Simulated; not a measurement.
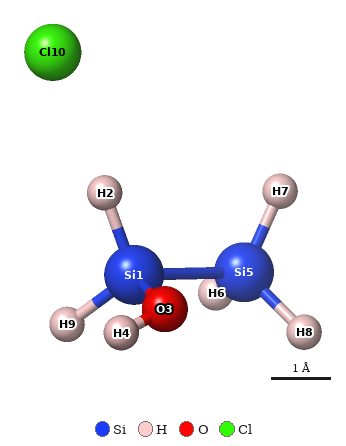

Figure 1. The starting structure (ball-and-stick view, seen at a tilt; atoms are numbered from 1 in the order of the input).

**Si$_{2}$H$_{6}$ClO: geometry relaxation (part 1 of 2)**

- system: Si$_{2}$H$_{6}$ClO, multiplicity 2
- method: UKS PBE-D4/cc-pVDZ

It belongs to a series of runs on one base structure; here: end point A relaxed. Figures and captions count atoms from 1; the log counts them from 0 in places.

### Log
```
The last accepted step is kept in [file] (removed where the run ends without a failure and the disk answers)
Engine: dft, x86_64-unknown-linux-gnu
Functional definition: PBE
  parameter kappa = 0.804
  parameter beta = 0.06672455060314922
  exchange = pbe_x(kappa = kappa, mu = beta*pi^2/3)
  correlation = pbe_c(beta = beta)
1223 factors; their error is unknown
mean field evaluation 1: about -30400.7771 eV, gradient 3.7e1 eV
mean field evaluation 2: about -30354.6930 eV, gradient 9.9e1 eV
mean field evaluation 4: about -30403.3532 eV, gradient 1.6e1 eV
mean field evaluation 8: about -30405.9179 eV, gradient 1.6e-1 eV
mean field evaluation 16: about -30405.8745 eV, gradient 1.9e-3 eV
mean field evaluation 32: about -30405.6435 eV, gradient 3.5e0 eV
mean field -30405.87450743 eV, -1117.3952783062 hartree, gradient 1.0e-5 eV, S^2 0.751285; 8 other end points of the search recorded, 0 dependent functions left out
the calculation of the forces begins
reference -30405.87454872 eV, -1117.3952798234 hartree; 30, 29 occupied and 68, 69 virtual orbitals, 1223 factors
relax step   1: F+E_penalty+E_count = -30406.05237295 eV  Δ(F+E_penalty+E_count) = +0.000e0 eV  max|allowed force component| = 1.185e0 eV/Å  Δτ_max = 0.0000 Å  (153 SCF iters, accepted)
these checks for a lower state are left out or cut short: starts, cluster_reference, orbital_swaps, neighbouring_geometries, increment
1223 factors; their error is unknown
mean field evaluation 64: about -30405.9686 eV, gradient 1.6e-4 eV
mean field -30405.96862671 eV, -1117.3987371258 hartree, gradient 1.0e-5 eV, S^2 0.751333; 0 other end points of the search recorded, 0 dependent functions left out
[... from here on the field's lines of each further geometry are left out, up to the last ...]
relax step   2: F+E_penalty+E_count = -30406.14987732 eV  Δ(F+E_penalty+E_count) = -9.750e-2 eV  max|allowed force component| = 8.540e-1 eV/Å  Δτ_max = 0.1269 Å  (42 SCF iters, accepted)
relax step   3: F+E_penalty+E_count = -30406.32190625 eV  Δ(F+E_penalty+E_count) = -1.720e-1 eV  max|allowed force component| = 6.881e-1 eV/Å  Δτ_max = 0.1985 Å  (37 SCF iters, accepted)
relax step   4: F+E_penalty+E_count = -30406.51395938 eV  Δ(F+E_penalty+E_count) = -1.921e-1 eV  max|allowed force component| = 8.490e-1 eV/Å  Δτ_max = 0.1986 Å  (33 SCF iters, accepted)
relax step   5: F+E_penalty+E_count = -30406.67830376 eV  Δ(F+E_penalty+E_count) = -1.643e-1 eV  max|allowed force component| = 8.990e-1 eV/Å  Δτ_max = 0.1952 Å  (31 SCF iters, accepted)
relax step   6: F+E_penalty+E_count = -30406.69663019 eV  Δ(F+E_penalty+E_count) = -1.833e-2 eV  max|allowed force component| = 1.646e0 eV/Å  Δτ_max = 0.1236 Å  (33 SCF iters, accepted)
relax step   7: F+E_penalty+E_count = -30406.79588540 eV  Δ(F+E_penalty+E_count) = -9.926e-2 eV  max|allowed force component| = 2.096e-1 eV/Å  Δτ_max = 0.1764 Å  (31 SCF iters, accepted)
relax step   8: F+E_penalty+E_count = -30406.80080016 eV  Δ(F+E_penalty+E_count) = -4.915e-3 eV  max|allowed force component| = 8.132e-2 eV/Å  Δτ_max = 0.0419 Å  (31 SCF iters, accepted)
relax step   9: F+E_penalty+E_count = -30406.78349513 eV  Δ(F+E_penalty+E_count) = +1.731e-2 eV  max|allowed force component| = 7.856e-1 eV/Å  Δτ_max = 0.1999 Å  (31 SCF iters, rejected (line search))
relax step  10: F+E_penalty+E_count = -30406.80624108 eV  Δ(F+E_penalty+E_count) = -5.441e-3 eV  max|allowed force component| = 1.410e-1 eV/Å  Δτ_max = 0.0999 Å  (30 SCF iters, accepted)
relax step  11: F+E_penalty+E_count = -30406.81027282 eV  Δ(F+E_penalty+E_count) = -4.032e-3 eV  max|allowed force component| = 1.501e-1 eV/Å  Δτ_max = 0.0975 Å  (30 SCF iters, accepted)
relax step  12: F+E_penalty+E_count = -30406.81170334 eV  Δ(F+E_penalty+E_count) = -1.431e-3 eV  max|allowed force component| = 2.515e-1 eV/Å  Δτ_max = 0.1247 Å  (30 SCF iters, accepted)
relax step  13: F+E_penalty+E_count = -30406.81725919 eV  Δ(F+E_penalty+E_count) = -5.556e-3 eV  max|allowed force component| = 1.093e-1 eV/Å  Δτ_max = 0.0289 Å  (29 SCF iters, accepted)
relax step  14: F+E_penalty+E_count = -30406.82148650 eV  Δ(F+E_penalty+E_count) = -4.227e-3 eV  max|allowed force component| = 4.943e-2 eV/Å  Δτ_max = 0.0972 Å  (30 SCF iters, accepted)
relax step  15: F+E_penalty+E_count = -30406.82309552 eV  Δ(F+E_penalty+E_count) = -1.609e-3 eV  max|allowed force component| = 1.127e-1 eV/Å  Δτ_max = 0.1244 Å  (29 SCF iters, accepted)
relax step  16: F+E_penalty+E_count = -30406.82477720 eV  Δ(F+E_penalty+E_count) = -1.682e-3 eV  max|allowed force component| = 9.589e-2 eV/Å  Δτ_max = 0.0336 Å  (27 SCF iters, accepted)
relax step  17: F+E_penalty+E_count = -30406.82580688 eV  Δ(F+E_penalty+E_count) = -1.030e-3 eV  max|allowed force component| = 1.785e-2 eV/Å  Δτ_max = 0.0498 Å  (28 SCF iters, accepted)
relax step  18: F+E_penalty+E_count = -30406.82650344 eV  Δ(F+E_penalty+E_count) = -6.966e-4 eV  max|allowed force component| = 3.134e-2 eV/Å  Δτ_max = 0.0542 Å  (28 SCF iters, accepted)
relax step  19: F+E_penalty+E_count = -30406.82674045 eV  Δ(F+E_penalty+E_count) = -2.370e-4 eV  max|allowed force component| = 3.777e-2 eV/Å  Δτ_max = 0.0575 Å  (28 SCF iters, accepted)
the calculation of the forces begins
reference -30406.60858588 eV, -1117.4222551915 hartree; 30, 29 occupied and 68, 69 virtual orbitals, 1223 factors
relax step  20: F+E_penalty+E_count = -30406.82684251 eV  Δ(F+E_penalty+E_count) = -1.021e-4 eV  max|allowed force component| = 2.252e-2 eV/Å  Δτ_max = 0.0185 Å  (26 SCF iters, accepted)
1223 factors; their error is unknown
mean field evaluation 192: about -30405.8053 eV, gradient 1.1e1 eV
```

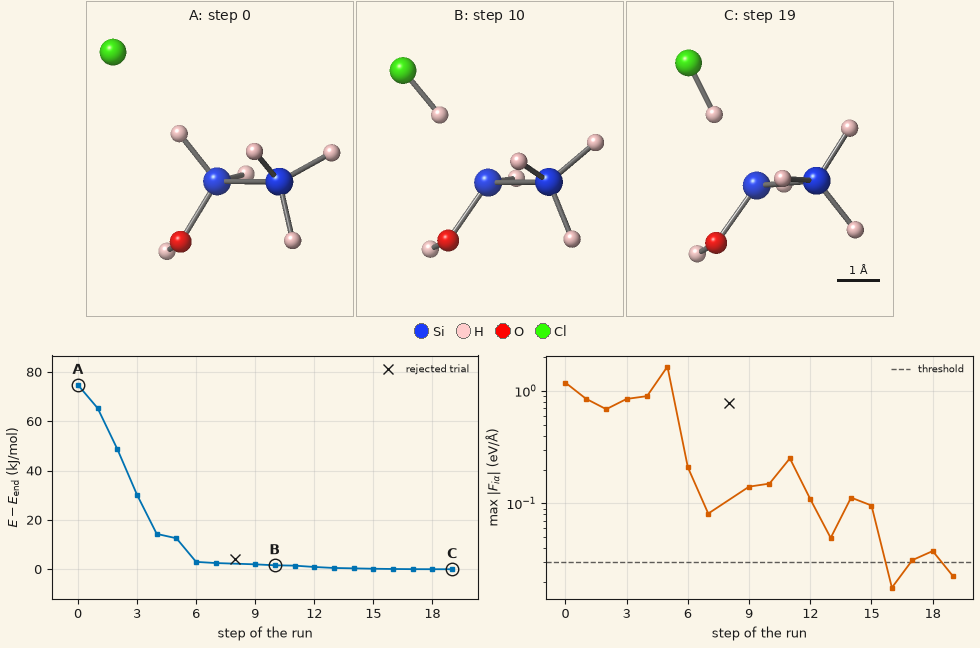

Figure 2. Frames of the relaxation (ball-and-stick view, seen at a tilt) above the curves, on which the letters mark them (the first geometry is step 0 here and step 1 in the log).

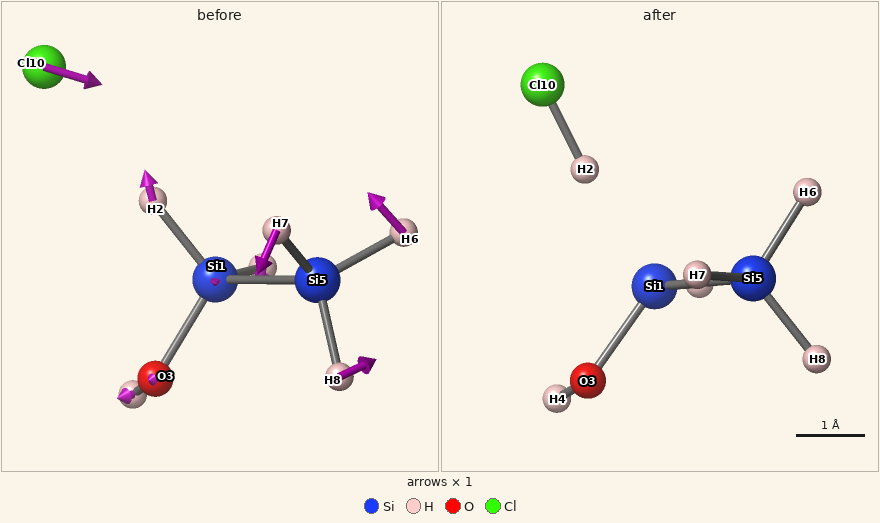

Figure 3. Before (left) and after (right) the relaxation, at one scale (ball-and-stick view, seen at a tilt). The pink arrows give the displacements, at true length. After 19 geometry steps the energy has fallen by 74.7 kJ/mol. The largest force component goes from 1.2 to 0.023 eV/Å. The line search rejected the trial step at point 8 (counted from 0) and went back. Cl10 moves most after the best rigid fit: 0.91 Å. By element the largest moves are Cl 0.91 Å, H 0.84 Å, O 0.16 Å, Si 0.11 Å. Distances before and after: H2–Cl10 2.557 → 1.400 Å, Si1–H2 1.486 → 2.014 Å, Si1–Si5 2.368 → 2.353 Å, Si1–H9 1.513 → 1.520 Å. New bonds form: H2–Cl10 (2.56 → 1.40 Å). Bonds break: Si1–H2 (1.49 → 2.01 Å). Among the angles that change: Si5–Si1–H9 112.8° → 116.0°, Si1–O3–H4 111.2° → 113.6°. (Atoms are counted from 1 in the order of the input.)

```
mean field -30406.60854499 eV, -1117.4222536890 hartree, gradient 2.0e-5 eV, S^2 0.751778; 1 other end points of the search recorded, 0 dependent functions left out
the calculation of the forces begins
reference -30406.60858588 eV, -1117.4222551915 hartree; 30, 29 occupied and 68, 69 virtual orbitals, 1223 factors
Total energy: -30406.82688340 eV, -1117.4302774774 hartree
Atom 0 at     0.090712    -0.101345    -0.120393 Å, force     0.011608     0.010962     0.000026 eV/Å
Atom 1 at    -0.220485    -0.105721     1.869450 Å, force    -0.001254    -0.001518     0.022520 eV/Å
Atom 2 at     1.738396     0.070946    -0.536905 Å, force    -0.005242    -0.014582     0.002806 eV/Å
Atom 3 at     2.231303    -0.773650    -0.541325 Å, force     0.002254     0.007957    -0.001773 eV/Å
Atom 4 at    -1.035148     1.868920    -0.743090 Å, force    -0.020110     0.006635    -0.005867 eV/Å
Atom 5 at    -2.467739     1.714449    -0.296481 Å, force     0.016604     0.002930    -0.006279 eV/Å
Atom 6 at    -0.399558     3.037359    -0.035391 Å, force    -0.001867    -0.015406    -0.003650 eV/Å
Atom 7 at    -0.988369     2.089390    -2.237684 Å, force    -0.000511    -0.002104     0.013736 eV/Å
Atom 8 at    -0.482663    -1.398326    -0.666564 Å, force    -0.003235     0.003841    -0.002373 eV/Å
Atom 9 at    -0.540950    -0.105521     3.232384 Å, force     0.001755     0.001285    -0.019145 eV/Å
Dipole moment:     0.170336    -0.174891    -0.642262 e Å
```

### Trajectory as extended XYZ (Å, eV, eV/Å), 20 frames, from step=1 to step=20
```
10
Properties=species:S:1:pos:R:3:forces:R:3 step=1 energy=-30406.05237
Si    0.0156   -0.0709   -0.0464   -0.1202   0.0021  -0.7407
H     0.0002   -0.0537    1.4394   -0.0161   0.0290   1.1852
O     1.6224   -0.0405   -0.6182    0.0508  -0.1008  -0.0164
H     1.9921   -0.9442   -0.6852    0.0801   0.0720  -0.0207
Si   -1.0728    1.8943   -0.7958   -0.0228   0.0364  -0.0042
H    -2.5119    1.5478   -1.0954    0.0098  -0.0048   0.0204
H    -1.0265    2.9526    0.2742    0.0126   0.0160  -0.0040
H    -0.4086    2.3979   -2.0528    0.0076  -0.0251   0.0035
H    -0.6868   -1.3350   -0.4918    0.0022  -0.0138   0.0016
Cl    0.0019   -0.0517    3.9960   -0.0039  -0.0111  -0.4248
10
Properties=species:S:1:pos:R:3:forces:R:3 step=2 energy=-30406.14988
Si    0.0051   -0.0798   -0.0404   -0.0110   0.0706  -0.3825
H    -0.0118   -0.0470    1.4770   -0.0061   0.0023   0.8540
O     1.6131   -0.0332   -0.6140   -0.0384  -0.1089   0.0289
H     2.0081   -0.9273   -0.6640    0.0605   0.0633  -0.0099
Si   -1.0712    1.8961   -0.7835   -0.0206   0.0029   0.0061
H    -2.5120    1.5478   -1.0701    0.0011   0.0134   0.0090
H    -1.0121    2.9654    0.2756    0.0173  -0.0089  -0.0063
H    -0.4031    2.3774   -2.0469   -0.0060  -0.0202  -0.0013
H    -0.6896   -1.3511   -0.4788    0.0094  -0.0020   0.0215
Cl   -0.0011   -0.0517    3.8691   -0.0063  -0.0125  -0.5194
10
Properties=species:S:1:pos:R:3:forces:R:3 step=3 energy=-30406.32191
Si    0.0061   -0.0752    0.0006    0.0149   0.0559  -0.3251
H    -0.0073   -0.0487    1.5607    0.0039   0.0136   0.6881
O     1.6072   -0.0317   -0.5947   -0.0909  -0.0712   0.1014
H     2.0071   -0.9227   -0.6551    0.0481   0.0414   0.0092
Si   -1.0710    1.8914   -0.7757   -0.0101   0.0337   0.0738
H    -2.5126    1.5498   -1.0646    0.0060  -0.0104   0.0234
H    -1.0068    2.9646    0.2777    0.0038   0.0180  -0.0065
H    -0.4047    2.3676   -2.0429    0.0145  -0.0508   0.0174
H    -0.6885   -1.3434   -0.4526    0.0160  -0.0151   0.0986
Cl   -0.0039   -0.0553    3.6707   -0.0063  -0.0150  -0.6802
10
Properties=species:S:1:pos:R:3:forces:R:3 step=4 energy=-30406.51396
Si    0.0042   -0.0717    0.0289    0.0417   0.0556  -0.4908
H    -0.0056   -0.0457    1.6257    0.0013   0.0270   0.8490
O     1.6028   -0.0306   -0.5723   -0.0917  -0.0538   0.1067
H     2.0053   -0.9196   -0.6429    0.0344   0.0350   0.0256
Si   -1.0708    1.8921   -0.7614   -0.0069   0.0082   0.0593
H    -2.5110    1.5474   -1.0547    0.0072  -0.0083   0.0361
H    -1.0062    2.9732    0.2817    0.0002   0.0330   0.0055
H    -0.4016    2.3537   -2.0334    0.0174  -0.0516   0.0333
H    -0.6861   -1.3444   -0.4198    0.0029  -0.0296   0.1087
Cl   -0.0057   -0.0580    3.4721   -0.0066  -0.0156  -0.7334
10
Properties=species:S:1:pos:R:3:forces:R:3 step=5 energy=-30406.67830
Si   -0.0105   -0.0833    0.0395    0.1510   0.1378  -0.8990
H    -0.0220   -0.0352    1.6852    0.0038   0.0182   0.8270
O     1.5900   -0.0214   -0.5644   -0.0821  -0.1276   0.1052
H     2.0279   -0.8968   -0.6124   -0.0391   0.0952   0.0370
Si   -1.0689    1.8949   -0.7432    0.0195  -0.0866   0.0256
H    -2.5112    1.5474   -1.0186   -0.0139   0.0354   0.0205
H    -0.9863    2.9922    0.2838    0.0039  -0.0029  -0.0027
H    -0.3937    2.3242   -2.0246   -0.0193  -0.0218   0.0368
H    -0.6903   -1.3666   -0.3981   -0.0148  -0.0338   0.0666
Cl   -0.0094   -0.0590    3.2770   -0.0089  -0.0138  -0.2170
10
Properties=species:S:1:pos:R:3:forces:R:3 step=6 energy=-30406.69663
Si   -0.0050   -0.0709   -0.0308    0.1609  -0.1025  -0.6055
H    -0.0284   -0.0240    1.8009   -0.0408   0.0722  -0.8971
O     1.6246   -0.0524   -0.5639   -0.0163  -0.1200  -0.0078
H     2.0803   -0.9239   -0.5262   -0.2295   0.2573   0.0175
Si   -1.0967    1.9064   -0.7473    0.1036  -0.1349  -0.0754
H    -2.5561    1.5974   -0.9819    0.0299  -0.0104   0.0188
H    -0.9745    3.0063    0.2749    0.0386  -0.0357  -0.0014
H    -0.4344    2.3143   -2.0383   -0.0488   0.0979  -0.0497
H    -0.6825   -1.3763   -0.4190   -0.0211   0.0407  -0.0458
Cl   -0.0018   -0.0804    3.1555    0.0236  -0.0647   1.6464
10
Properties=species:S:1:pos:R:3:forces:R:3 step=7 energy=-30406.79588
Si   -0.0150   -0.0808   -0.0473    0.1284   0.0502  -0.0481
H    -0.0297   -0.0453    1.8993   -0.0080  -0.0095   0.2000
O     1.6005   -0.0238   -0.6097   -0.0382  -0.1057   0.0424
H     2.0659   -0.8864   -0.5800   -0.0845   0.1092   0.0143
Si   -1.0765    1.9005   -0.7843    0.0335  -0.0565   0.0103
H    -2.5335    1.5822   -1.0070   -0.0183   0.0120   0.0093
H    -0.9483    2.9866    0.2515    0.0155  -0.0141  -0.0053
H    -0.4373    2.3447   -2.0773   -0.0222   0.0047  -0.0047
H    -0.6923   -1.3793   -0.4517    0.0000   0.0026  -0.0086
Cl   -0.0085   -0.1019    3.3305   -0.0063   0.0071  -0.2096
```

The PBE-D4/cc-pVDZ relaxation behind this (10 atoms in its input) took 35 s of wall time on 4 threads of Intel Xeon Platinum 8259CL (Skylake/Cascade Lake), with a peak memory of 0.21 GiB. Command: `dft run input.yaml --threads 4 --pin off --max-ram 5120MiB --backend cpu --events-out ev --progress --plain --runs-dir out`. The host was shared with other jobs. The program was a development build.
